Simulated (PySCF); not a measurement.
**C₄H₁₀Si: core binding energies at several levels of theory**

Aim: compute the core binding energies of C₄H₁₀Si (`C=C[SiH2]CC`) at several levels, and see how far they spread and what each costs.

Programs: PySCF 2.14.0, with density-fitted response routines of our own. Each step states its level of theory. These are calculated values for one molecule in the gas phase, unless marked as measured. Atoms count from 0, in the outputs and in this text.

## (1) Starting geometry

15 atoms, charge 0, multiplicity 1; geometry from: GFN2-xTB. The atoms were then displaced at random by about 0.01 Å, so the start is not that level's minimum.

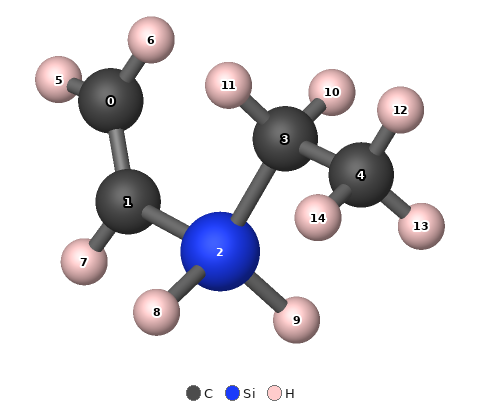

The starting geometry (carbon dark grey, silicon blue, hydrogen pink), atoms numbered.

## (2) Relaxing the molecule at PBE0-D3(BJ)/def2-SVP

What the job is given:

```
{"job": {"xc": "PBE0", "basis": "def2-SVP", "d3": "d3bj", "grid": 1, "shake": 0.01, "kind": "geom"}, "charge": 0, "multiplicity": 1}
C      2.469390    -0.949050    -0.171150
C      2.068070     0.311210    -0.452240
Si     0.281350     0.951770    -0.501210
C     -0.898530    -0.430680    -0.075480
C     -2.381670     0.039470    -0.088890
H      3.480420    -1.226590    -0.167570
H      1.741450    -1.696880     0.055620
H      2.861140     1.048820    -0.677900
H      0.166590     2.054770     0.499850
H      0.016980     1.473510    -1.828870
H     -0.837840    -1.253850    -0.778910
H     -0.698030    -0.850180     0.917210
H     -3.090220    -0.757570     0.152410
H     -2.665770     0.440890    -1.049560
H     -2.528670     0.826980     0.653800
```

The run is started by

```
$ OMP_NUM_THREADS=1 python probes_run.py task.json out
```

This one command runs all jobs of the session in turn.

Log:

```text
step   0  E = -447.39179041  max force = 0.039721
step   1  E = -447.39733503  max force = 0.009602
step   2  E = -447.39775462  max force = 0.003308
step   3  E = -447.39788292  max force = 0.001724
step   4  E = -447.39795627  max force = 0.000665
step   5  E = -447.39797576  max force = 0.000752
step   6  E = -447.39799450  max force = 0.000398
step   7  E = -447.39800810  max force = 0.000342
optimisation converged
```

Wall time 45 s (1 thread of Arm Neoverse V1, shared host); peak memory 0.52 GiB.

The steps of the relaxation:

```tsv
step	energy from step 0 (eV)	largest force component (eV/Å)
0	0.0000	2.0425
1	-0.1509	0.4938
2	-0.1623	0.1701
3	-0.1658	0.0887
4	-0.1678	0.0342
5	-0.1683	0.0387
6	-0.1688	0.0205
7	-0.1692	0.0176
```

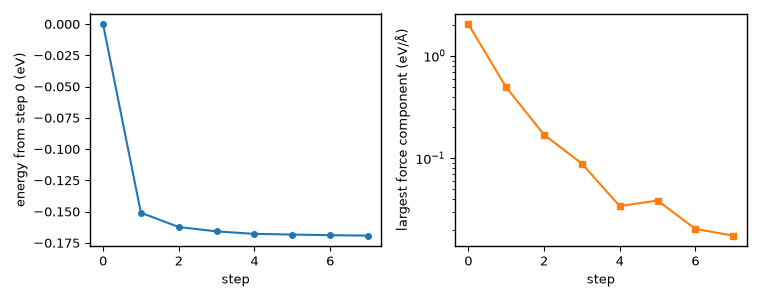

Energy and largest force along the relaxation.

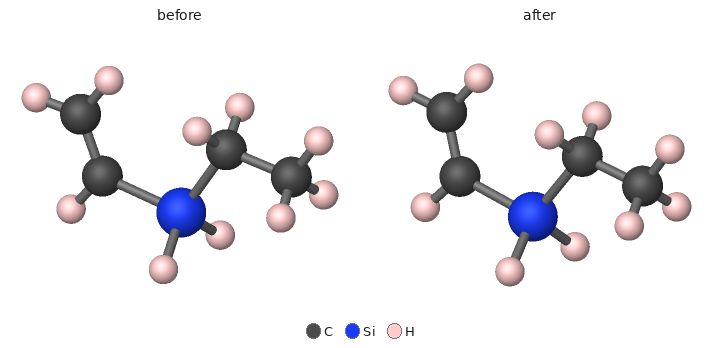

The geometry before (left) and after (right).

Distances of close pairs at the start and the end, largest changes first:

```tsv
bond	before (Å)	after (Å)	change (Å)
Si2–H9	1.451	1.500	+0.049
C0–H5	1.048	1.097	+0.048
C3–C4	1.556	1.526	-0.030
C0–H6	1.068	1.096	+0.028
C1–Si2	1.899	1.874	-0.025
C4–H13	1.079	1.102	+0.023
C3–H10	1.084	1.104	+0.020
Si2–C3	1.867	1.886	+0.019
```

The end geometry stands in the next job.

```tsv
at the end point	value
point group (found at 0.08 Å tolerance)	C1
rotational constants (GHz, main isotopes)	8.324, 2.003, 1.680
dipole moment (D)	0.85
```

## (3) Core holes by ΔSCF: SCAN, X2C

What the job is given:

```
{"job": {"kind": "xps"}, "charge": 0, "multiplicity": 1}
C      2.358616    -1.062576    -0.424704
C      2.071937     0.239193    -0.542970
Si     0.342829     0.952832    -0.434476
C     -0.927406    -0.380995    -0.030689
C     -2.360512     0.133414     0.071987
H      3.385236    -1.442959    -0.485927
H      1.580507    -1.816618    -0.260099
H      2.909540     0.932146    -0.702298
H      0.319779     2.019718     0.619362
H     -0.013368     1.622257    -1.728812
H     -0.854599    -1.162416    -0.807545
H     -0.619510    -0.861772     0.914208
H     -3.068252    -0.675972     0.311371
H     -2.695101     0.591796    -0.872365
H     -2.461339     0.898876     0.857781
```

With the program's defaults for keys left out, this is: delta-SCF UKS SCAN, pcX-2 on the ionised atom, pcseg-1 elsewhere, spin-free X2C.

Log:

```text
ground state, core basis on atom 0 (C), 155 functions
  cycle   1  E = -448.32639362  |g| = 5.36e-01
  cycle   2  E = -448.26001217  |g| = 7.12e-01
  cycle   3  E = -448.40630686  |g| = 4.55e-02
  cycle   4  E = -448.40663995  |g| = 3.55e-02
  cycle   5  E = -448.40692425  |g| = 1.30e-02
  cycle   6  E = -448.40696925  |g| = 4.72e-03
  cycle   7  E = -448.40697661  |g| = 7.71e-04
  cycle   8  E = -448.40697575  |g| = 2.58e-04
  E(ground) = -448.44696972 Eh
hole in C 1s of atom 0
  cycle   1  E = -437.15314825  |g| = 1.50e+00
  cycle   2  E = -435.27297869  |g| = 2.08e+00
  cycle   3  E = -437.42840906  |g| = 6.90e-01
  cycle   4  E = -437.64327649  |g| = 4.28e-01
  cycle   5  E = -437.72303893  |g| = 1.59e-01
  cycle   6  E = -437.73393727  |g| = 4.42e-02
  cycle   7  E = -437.73501311  |g| = 1.35e-02
  cycle   8  E = -437.73513596  |g| = 5.09e-03
  cycle   9  E = -437.73515966  |g| = 2.64e-03
  cycle  10  E = -437.73516966  |g| = 1.34e-03
  cycle  11  E = -437.73517440  |g| = 8.46e-04
  cycle  12  E = -437.73517483  |g| = 2.94e-04
  E(ion) = -437.77438846 Eh   <S^2> = 0.7927   hole on atom = 1.000   binding energy = 290.416 eV
ground state, core basis on atom 1 (C), 155 functions
  cycle   1  E = -448.40734667  |g| = 6.24e-02
  cycle   2  E = -448.40647763  |g| = 6.41e-02
  cycle   3  E = -448.40716759  |g| = 3.88e-02
  cycle   4  E = -448.40759197  |g| = 3.51e-03
  cycle   5  E = -448.40759425  |g| = 7.75e-04
  cycle   6  E = -448.40759486  |g| = 2.65e-04
  E(ground) = -448.44771844 Eh
hole in C 1s of atom 1
  cycle   1  E = -437.16524961  |g| = 1.51e+00
  cycle   2  E = -434.85777383  |g| = 2.19e+00
  cycle   3  E = -437.43865698  |g| = 6.88e-01
  cycle   4  E = -437.67270260  |g| = 3.93e-01
  cycle   5  E = -437.73464870  |g| = 1.68e-01
  cycle   6  E = -437.74704263  |g| = 5.44e-02
  cycle   7  E = -437.74873103  |g| = 1.33e-02
  cycle   8  E = -437.74888703  |g| = 5.90e-03
  cycle   9  E = -437.74893560  |g| = 4.14e-03
  cycle  10  E = -437.74896962  |g| = 2.51e-03
  cycle  11  E = -437.74899030  |g| = 1.39e-03
  cycle  12  E = -437.74899725  |g| = 6.97e-04
  cycle  13  E = -437.74899986  |g| = 3.03e-04
  E(ion) = -437.78801649 Eh   <S^2> = 0.8117   hole on atom = 1.000   binding energy = 290.065 eV
ground state, core basis on atom 2 (Si), 166 functions
  cycle   1  E = -448.50098563  |g| = 2.87e-01
  cycle   2  E = -448.50076187  |g| = 4.86e-02
  cycle   3  E = -448.49946505  |g| = 7.89e-02
  cycle   4  E = -448.50114527  |g| = 1.53e-02
  cycle   5  E = -448.50119998  |g| = 1.34e-03
  cycle   6  E = -448.50120235  |g| = 2.06e-04
  E(ground) = -448.49978700 Eh
hole in Si 1s of atom 2
  cycle   1  E = -379.59111621  |g| = 4.35e+00
  cycle   2  E = -379.65637744  |g| = 2.15e+00
  cycle   3  E = -380.18280577  |g| = 8.66e-01
  cycle   4  E = -380.52612242  |g| = 4.58e-01
  cycle   5  E = -380.63418492  |g| = 1.87e-01
  cycle   6  E = -380.65352871  |g| = 3.65e-02
  cycle   7  E = -380.65406085  |g| = 1.68e-02
  cycle   8  E = -380.65422108  |g| = 5.00e-03
  cycle   9  E = -380.65423566  |g| = 1.34e-03
  cycle  10  E = -380.65423674  |g| = 4.71e-04
  E(ion) = -380.66027581 Eh   <S^2> = 0.7523   hole on atom = 1.000   binding energy = 1846.007 eV
hole in Si 2p of atom 2
  cycle   1  E = -444.25018000  |g| = 1.24e+00
  cycle   2  E = -444.06231394  |g| = 1.14e+00
  cycle   3  E = -444.48887588  |g| = 3.78e-01
  cycle   4  E = -444.55827719  |g| = 1.90e-01
  cycle   5  E = -444.57661417  |g| = 6.05e-02
  cycle   6  E = -444.57861505  |g| = 1.69e-02
  cycle   7  E = -444.57877019  |g| = 4.97e-03
  cycle   8  E = -444.57878420  |g| = 1.41e-03
  cycle   9  E = -444.57878576  |g| = 5.50e-04
  cycle  10  E = -444.57878599  |g| = 2.13e-04
  E(ion) = -444.58836366 Eh   <S^2> = 0.7524   hole on atom = 1.002   binding energy = 106.435 eV
  2p3/2 = 106.233 eV   2p1/2 = 106.856 eV
ground state, core basis on atom 3 (C), 155 functions
  cycle   1  E = -448.40651797  |g| = 6.05e-02
  cycle   2  E = -448.40653077  |g| = 2.29e-02
  cycle   3  E = -448.40660496  |g| = 1.67e-02
  cycle   4  E = -448.40667703  |g| = 3.30e-03
  cycle   5  E = -448.40668146  |g| = 5.18e-04
  cycle   6  E = -448.40668136  |g| = 2.74e-04
  E(ground) = -448.44652745 Eh
hole in C 1s of atom 3
  cycle   1  E = -437.16990111  |g| = 1.51e+00
  cycle   2  E = -436.46464165  |g| = 1.84e+00
  cycle   3  E = -437.69926552  |g| = 3.28e-01
  cycle   4  E = -437.73846187  |g| = 1.10e-01
  cycle   5  E = -437.74164186  |g| = 7.62e-02
  cycle   6  E = -437.74464849  |g| = 1.88e-02
  cycle   7  E = -437.74482694  |g| = 7.61e-03
  cycle   8  E = -437.74486483  |g| = 1.66e-03
  cycle   9  E = -437.74486768  |g| = 9.14e-04
  cycle  10  E = -437.74486776  |g| = 4.28e-04
  E(ion) = -437.78372725 Eh   <S^2> = 0.7687   hole on atom = 1.000   binding energy = 290.150 eV
ground state, core basis on atom 4 (C), 155 functions
  cycle   1  E = -448.40572146  |g| = 5.71e-02
  cycle   2  E = -448.40568416  |g| = 1.96e-02
  cycle   3  E = -448.40567913  |g| = 1.99e-02
  cycle   4  E = -448.40577372  |g| = 1.15e-03
  cycle   5  E = -448.40577551  |g| = 3.17e-04
  E(ground) = -448.44553253 Eh
hole in C 1s of atom 4
  cycle   1  E = -437.16525725  |g| = 1.50e+00
  cycle   2  E = -436.58150017  |g| = 1.75e+00
  cycle   3  E = -437.68424582  |g| = 3.12e-01
  cycle   4  E = -437.71690219  |g| = 1.15e-01
  cycle   5  E = -437.72132252  |g| = 7.34e-02
  cycle   6  E = -437.72405830  |g| = 1.97e-02
  cycle   7  E = -437.72426378  |g| = 7.29e-03
  cycle   8  E = -437.72430049  |g| = 1.93e-03
  cycle   9  E = -437.72430199  |g| = 9.36e-04
  cycle  10  E = -437.72430403  |g| = 4.44e-04
  E(ion) = -437.76311363 Eh   <S^2> = 0.7686   hole on atom = 1.000   binding energy = 290.683 eV
```

Wall time 47 s (1 thread of Arm Neoverse V1, shared host); peak memory 0.65 GiB.

Binding energies by hole, beside the orbital energy of the ground state; the difference holds orbital relaxation and, for a density functional, its self-interaction error:

```tsv
hole	stands for	environment	ΔSCF (eV; 2p as the shell's mean)	−ε (eV)	⟨S²⟩
C1s on C0	C0	terminal =CH2 carbon	290.42	273.9	0.793
C1s on C1	C1	alkene CH	290.07	273.6	0.812
Si1s on Si2	Si2	silicon bonded to 2 C, 2 H	1846.01	1792.9	0.752
Si2p on Si2	Si2	silicon bonded to 2 C, 2 H	106.44	95.8	0.752
C1s on C3	C3	sp3 CH2 bonded to Si	290.15	273.4	0.769
C1s on C4	C4	methyl carbon	290.68	273.5	0.769
```

With the spin-orbit splitting: Si2 2p3/2 106.23, 2p1/2 106.86 eV. The table gives each 2p level as the mean over the whole 2p shell (two parts 2p3/2, one part 2p1/2), which differs a little from the single hole in the log.

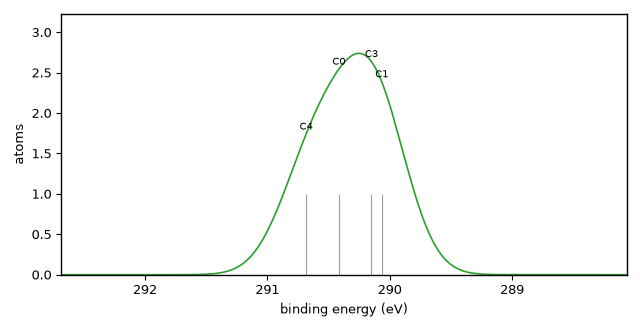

The C1s photoelectron lines, weighted by the number of atoms. Lines are broadened to a width of 0.60 eV (Gaussian).

## (4) Core-electron binding energies: B3LYP, X2C

Settings changed since step 3:

```diff
@@ -1,2 +1,2 @@
-{"job": {"kind": "xps"}, "charge": 0, "multiplicity": 1}
+{"job": {"kind": "xps", "xc": "B3LYP"}, "charge": 0, "multiplicity": 1}
 C      2.358616    -1.062576    -0.424704
```

Method: delta-SCF UKS B3LYP, pcX-2 on the ionised atom, pcseg-1 elsewhere, spin-free X2C.

Log:

```text
ground state, core basis on atom 0 (C), 155 functions
  cycle   1  E = -448.48250714  |g| = 4.31e-01
  cycle   2  E = -448.45812853  |g| = 5.24e-01
  cycle   3  E = -448.53353160  |g| = 2.79e-02
  cycle   4  E = -448.53369394  |g| = 1.73e-02
  cycle   5  E = -448.53376713  |g| = 4.71e-03
  cycle   6  E = -448.53377184  |g| = 2.12e-03
  cycle   7  E = -448.53377224  |g| = 2.22e-04
  E(ground) = -448.53386844 Eh
hole in C 1s of atom 0
  cycle   1  E = -437.28314894  |g| = 1.51e+00
  cycle   2  E = -436.43121323  |g| = 1.88e+00
  cycle   3  E = -437.79905115  |g| = 3.16e-01
  cycle   4  E = -437.84813256  |g| = 1.07e-01
  cycle   5  E = -437.85436636  |g| = 5.21e-02
  cycle   6  E = -437.85566642  |g| = 8.49e-03
  cycle   7  E = -437.85573360  |g| = 3.30e-03
  cycle   8  E = -437.85575499  |g| = 1.65e-03
  cycle   9  E = -437.85576237  |g| = 1.11e-03
  cycle  10  E = -437.85576458  |g| = 3.33e-04
  E(ion) = -437.85592335 Eh   <S^2> = 0.7721   hole on atom = 1.000   binding energy = 290.562 eV
ground state, core basis on atom 1 (C), 155 functions
  cycle   1  E = -448.53398984  |g| = 4.26e-02
  cycle   2  E = -448.53386200  |g| = 2.71e-02
  cycle   3  E = -448.53388720  |g| = 2.51e-02
  cycle   4  E = -448.53404888  |g| = 2.41e-03
  cycle   5  E = -448.53405134  |g| = 1.53e-04
  E(ground) = -448.53410282 Eh
hole in C 1s of atom 1
  cycle   1  E = -437.29645670  |g| = 1.52e+00
  cycle   2  E = -436.58320906  |g| = 1.86e+00
  cycle   3  E = -437.79907413  |g| = 3.96e-01
  cycle   4  E = -437.84747405  |g| = 2.12e-01
  cycle   5  E = -437.87061875  |g| = 3.09e-02
  cycle   6  E = -437.87116973  |g| = 5.36e-03
  cycle   7  E = -437.87121824  |g| = 3.53e-03
  cycle   8  E = -437.87124385  |g| = 2.03e-03
  cycle   9  E = -437.87125910  |g| = 8.60e-04
  cycle  10  E = -437.87126022  |g| = 3.02e-04
  E(ion) = -437.87135960 Eh   <S^2> = 0.7757   hole on atom = 1.000   binding energy = 290.148 eV
ground state, core basis on atom 2 (Si), 166 functions
  cycle   1  E = -448.60032963  |g| = 1.64e-01
  cycle   2  E = -448.60042529  |g| = 3.60e-02
  cycle   3  E = -448.60046937  |g| = 2.13e-02
  cycle   4  E = -448.60053329  |g| = 7.42e-03
  cycle   5  E = -448.60054795  |g| = 1.37e-03
  cycle   6  E = -448.60054684  |g| = 1.84e-04
  E(ground) = -448.60073732 Eh
hole in Si 1s of atom 2
  cycle   1  E = -379.72719702  |g| = 4.39e+00
  cycle   2  E = -380.00336303  |g| = 2.04e+00
  cycle   3  E = -380.54978726  |g| = 6.78e-01
  cycle   4  E = -380.74061981  |g| = 3.43e-01
  cycle   5  E = -380.80102615  |g| = 1.27e-01
  cycle   6  E = -380.80925258  |g| = 1.81e-02
  cycle   7  E = -380.80939830  |g| = 7.42e-03
  cycle   8  E = -380.80943192  |g| = 7.09e-04
  cycle   9  E = -380.80943227  |g| = 2.41e-04
  E(ion) = -380.80954878 Eh   <S^2> = 0.7518   hole on atom = 1.000   binding energy = 1844.692 eV
hole in Si 2p of atom 2
  cycle   1  E = -444.35584701  |g| = 1.23e+00
  cycle   2  E = -444.30960025  |g| = 1.03e+00
  cycle   3  E = -444.64880451  |g| = 2.59e-01
  cycle   4  E = -444.67950315  |g| = 1.31e-01
  cycle   5  E = -444.68798638  |g| = 4.01e-02
  cycle   6  E = -444.68880775  |g| = 8.76e-03
  cycle   7  E = -444.68885258  |g| = 9.37e-04
  cycle   8  E = -444.68885286  |g| = 3.83e-04
  E(ion) = -444.68901136 Eh   <S^2> = 0.7523   hole on atom = 1.002   binding energy = 106.443 eV
  2p3/2 = 106.245 eV   2p1/2 = 106.864 eV
ground state, core basis on atom 3 (C), 155 functions
  cycle   1  E = -448.53270199  |g| = 4.40e-02
  cycle   2  E = -448.53268790  |g| = 2.02e-02
  cycle   3  E = -448.53274660  |g| = 1.47e-02
  cycle   4  E = -448.53280088  |g| = 2.15e-03
  cycle   5  E = -448.53280401  |g| = 4.77e-04
  E(ground) = -448.53284785 Eh
hole in C 1s of atom 3
  cycle   1  E = -437.30064869  |g| = 1.52e+00
  cycle   2  E = -436.74892285  |g| = 1.76e+00
  cycle   3  E = -437.83889547  |g| = 2.63e-01
  cycle   4  E = -437.86546612  |g| = 7.17e-02
  cycle   5  E = -437.86718285  |g| = 4.22e-02
  cycle   6  E = -437.86809371  |g| = 8.44e-03
  cycle   7  E = -437.86813274  |g| = 2.37e-03
  cycle   8  E = -437.86813737  |g| = 7.28e-04
  cycle   9  E = -437.86813751  |g| = 3.05e-04
  E(ion) = -437.86820949 Eh   <S^2> = 0.7600   hole on atom = 1.000   binding energy = 290.200 eV
ground state, core basis on atom 4 (C), 155 functions
  cycle   1  E = -448.53229048  |g| = 4.27e-02
  cycle   2  E = -448.53227438  |g| = 1.67e-02
  cycle   3  E = -448.53229279  |g| = 1.36e-02
  cycle   4  E = -448.53233577  |g| = 1.74e-03
  cycle   5  E = -448.53233602  |g| = 2.86e-04
  E(ground) = -448.53242940 Eh
hole in C 1s of atom 4
  cycle   1  E = -437.29478433  |g| = 1.51e+00
  cycle   2  E = -436.86584626  |g| = 1.67e+00
  cycle   3  E = -437.82062412  |g| = 2.50e-01
  cycle   4  E = -437.84398253  |g| = 6.17e-02
  cycle   5  E = -437.84527562  |g| = 3.74e-02
  cycle   6  E = -437.84599720  |g| = 7.50e-03
  cycle   7  E = -437.84602908  |g| = 2.40e-03
  cycle   8  E = -437.84603383  |g| = 8.84e-04
  cycle   9  E = -437.84603473  |g| = 2.87e-04
  E(ion) = -437.84615716 Eh   <S^2> = 0.7599   hole on atom = 1.000   binding energy = 290.788 eV
```

Wall time 49 s (1 thread of Arm Neoverse V1, shared host); peak memory 0.69 GiB.

The holes in one table. −ε is the ground-state orbital energy:

```tsv
hole	stands for	environment	ΔSCF (eV; 2p as the shell's mean)	−ε (eV)	⟨S²⟩
C1s on C0	C0	terminal =CH2 carbon	290.56	277.2	0.772
C1s on C1	C1	alkene CH	290.15	276.9	0.776
Si1s on Si2	Si2	silicon bonded to 2 C, 2 H	1844.69	1802.5	0.752
Si2p on Si2	Si2	silicon bonded to 2 C, 2 H	106.45	98.4	0.752
C1s on C3	C3	sp3 CH2 bonded to Si	290.20	276.7	0.760
C1s on C4	C4	methyl carbon	290.79	276.9	0.760
```

With the spin-orbit splitting: Si2 2p3/2 106.24, 2p1/2 106.86 eV. The table gives each 2p level as the mean over the whole 2p shell (two parts 2p3/2, one part 2p1/2), which differs a little from the single hole in the log.

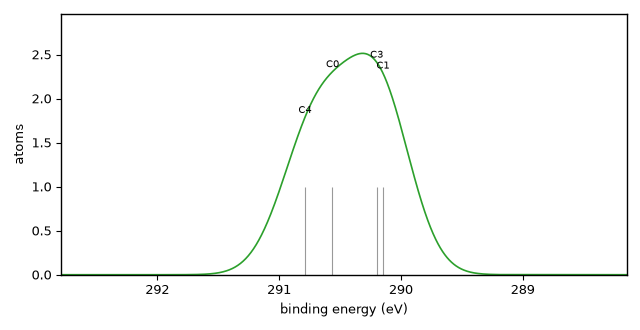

The C1s photoelectron lines, weighted by the number of atoms. Lines are broadened to a width of 0.60 eV (Gaussian).

[end of part 1 of 4]
